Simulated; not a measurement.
# C₂H₇NaSi (SMILES C[SiH2][CH2][Na]): what the fields show

| atom | x (Å) | y (Å) | z (Å) |
| --- | --- | --- | --- |
| C | 0.1317 | -1.3109 | 0.9466 |
| C | -1.7715 | 0.5052 | -0.7374 |
| Na | 0.0857 | 1.8150 | -1.1516 |
| Si | -1.5457 | -0.4081 | 0.8458 |
| H | 0.2554 | -2.0023 | 0.1028 |
| H | 0.2181 | -1.8981 | 1.8689 |
| H | 0.9749 | -0.6059 | 0.9247 |
| H | -1.6013 | 0.5511 | 2.0011 |
| H | -2.5659 | -1.4692 | 1.1748 |
| H | -2.6267 | 1.1926 | -0.7095 |
| H | -1.8889 | -0.1587 | -1.6044 |

Geometry: B3LYP/6-31G*.

All numbers below come from isolated molecule in a Gaussian basis; Kohn-Sham density functional theory, functional PBE0.

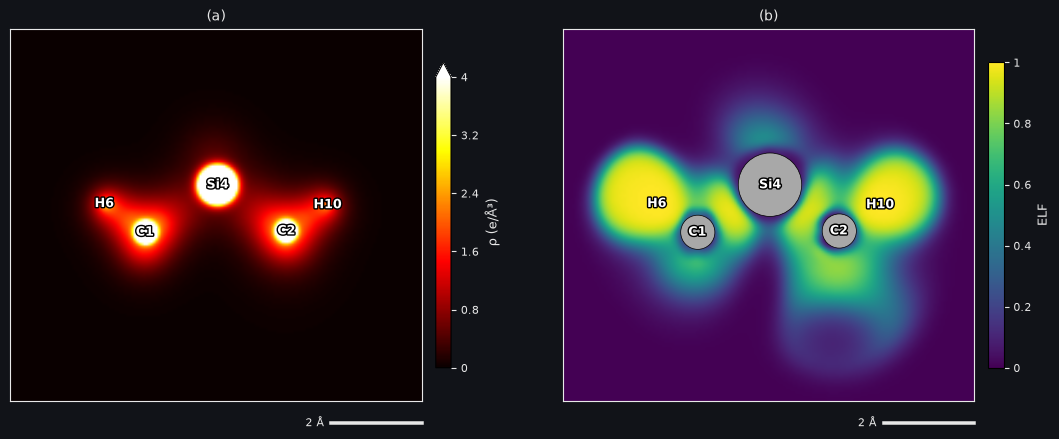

Figure 1. (a) total electron density; (b) electron localisation function on the plane of atoms Si4, C1 and H6. Grey discs cover the atomic cores in the ELF map.

### What do the fields say about this system?

The plane passes through C, Si and H nuclei.
C–Si (1.84 Å): the density is about 0.98 e/Å³ at the midpoint; the ELF peaks at about 0.95 between the atoms, as expected for a shared electron pair.
C–H (1.10 Å): ρ is about 1.9 e/Å³ halfway; the ELF climbs to about 1 towards the hydrogen, as it does in any bond to H; a covalent bond by its length.
C–Si (1.91 Å): the density is about 0.9 e/Å³ at the midpoint; the ELF peaks at about 0.95 between the atoms, as expected for a shared electron pair.

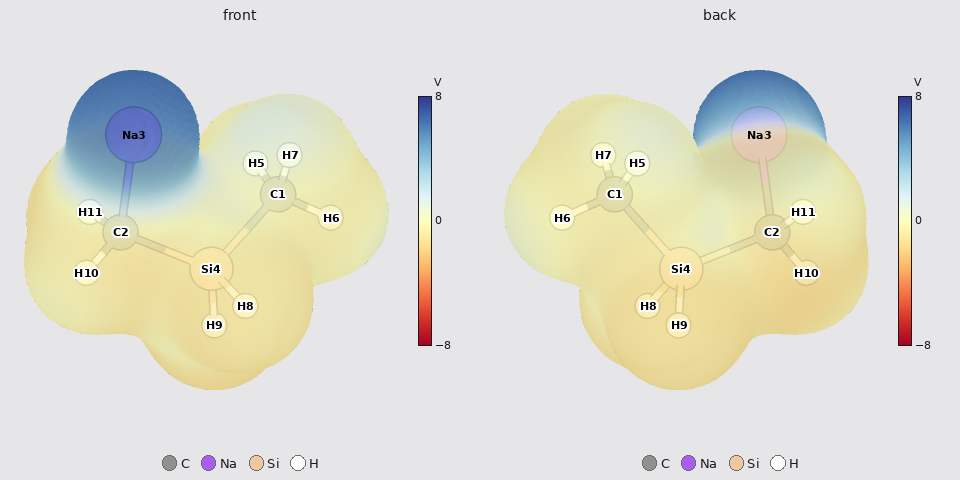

Figure 2. The molecular electrostatic potential painted on the density surface at 0.004 e/bohr³, seen from the front and from behind; red is negative and blue positive.

### Where is the surface potential most negative and most positive?

The most negative region (about −1.7 V, or −39 kcal/mol for a unit charge) lies over C2, the most positive (about +6.5 V, or +150 kcal/mol for a unit charge) over Na3.

### What dipole moment does the calculation give?

Its dipole moment is 7.31 D.

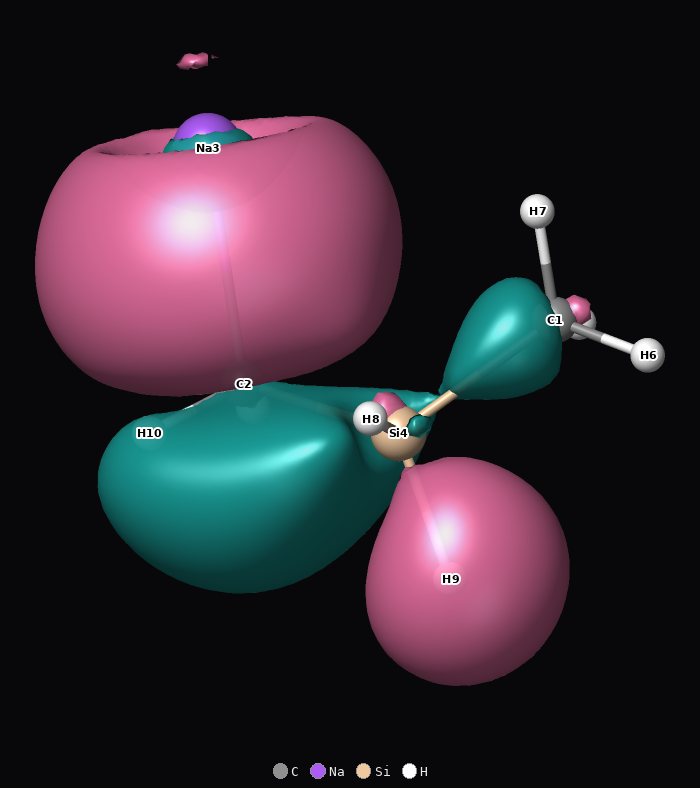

Figure 3. The HOMO at ±0.06 Å⁻³ᐟ² (teal and pink are the two phases), seen at an oblique angle.

### What is the character of this orbital?

Its weight (Hirshfeld) is mainly on C2 (about 55 %), Na3 (about 15 %) and Si4 (about 10 %). Its energy is −4.98 eV.

The run behind this (11 atoms in its input) took 15 s on one thread of Arm Neoverse V2. The command was `dft run input.yaml --threads 1 --pin off --max-ram 2610MiB --events-out events.jsonl --progress --plain --runs-dir runs`. The host was shared, so the time is rough. The program was a development build.
